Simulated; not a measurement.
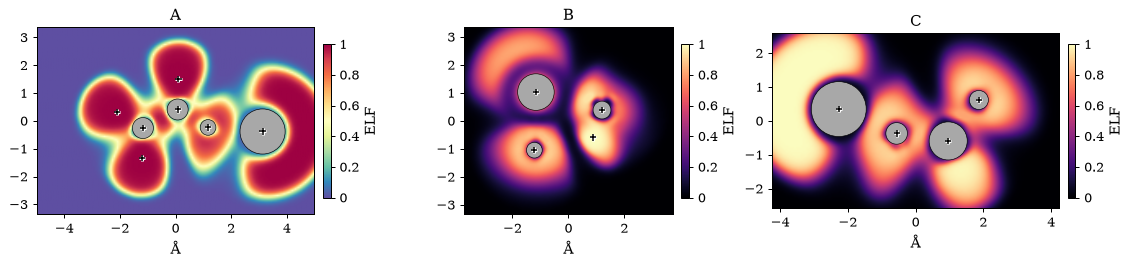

The ELF of 3 systems, each on a plane through atoms (crosses mark nuclei in the plane; grey discs cover the cores).

Level of theory: isolated molecule in a Gaussian basis; Kohn-Sham density functional theory, functional PBE0.

System 1: AlNOS (SMILES O=S=[N][Al]), the molecular plane. Geometry: BLYP-D3(BJ)/def2-SVP.

```xyz
4

Al    1.2365    0.2606    1.2545
N     0.1178    0.4403   -0.2122
O    -1.5682   -1.1273   -1.4618
S    -0.8982    0.2203   -1.3456
```

System 2: C2H3AlO (SMILES [CH2+][CH][O][Al]) (charge +1, doublet), the molecular plane. Geometry: B3LYP/6-31G*.

```xyz
7

C    -1.6351    0.2137    0.1751
C    -1.8598   -0.4138    1.4251
Al   -0.6129   -2.7844    3.0862
O    -1.1409   -1.3835    1.8137
H    -0.8351   -0.1335   -0.4726
H    -2.2598    1.0433   -0.1410
H    -2.6685   -0.0584    2.0724
```

System 3: H5NOSn (SMILES [NH3+][SnH-][OH]), the plane of atoms Sn3, N1 and H5. Geometry: B3LYP-D3(BJ)/def2-SVP; core potentials replace the inner electrons of Sn.

```xyz
8

N    -0.6181   -1.3859   -0.6496
O     2.0379   -0.7701   -1.3313
Sn    0.5519   -0.9966   -2.7631
H    -0.9451   -2.3284   -0.4342
H     0.2786   -1.2151   -0.1732
H    -1.3096   -0.7115   -0.3203
H     0.7336   -2.8034   -2.8500
H     2.5665   -1.5752   -1.2431
```

Q: Which map belongs to which system?

A: Panel A is system 2, C2H3AlO: the plane holds C, Al, O and H. C–O (1.27 Å): the ELF peaks at about 0.85 between the atoms, as expected for a polar covalent bond. Panel B is system 3, H5NOSn: the plane holds N, O, Sn and H. Sn–O (2.08 Å): the ELF peaks at about 0.85 in the valence shell of O, 0.6 Å from its nucleus, and drops to about 0.15 between the two atoms. Panel C is system 1, AlNOS: the plane holds Al, N, O and S. S–O (1.51 Å): the ELF peaks at about 0.80 between the atoms (a polar covalent bond).

Timing: 3 timed runs behind this (inputs of 4 to 8 atoms) needed 6.3 to 13 s of wall time each, on one thread of Arm Neoverse V2. Launch command: `dft run input.yaml --threads 1 --pin off --max-ram 2610MiB --events-out events.jsonl --progress --plain --runs-dir runs`. The hosts were shared with other jobs. The program was a development build.
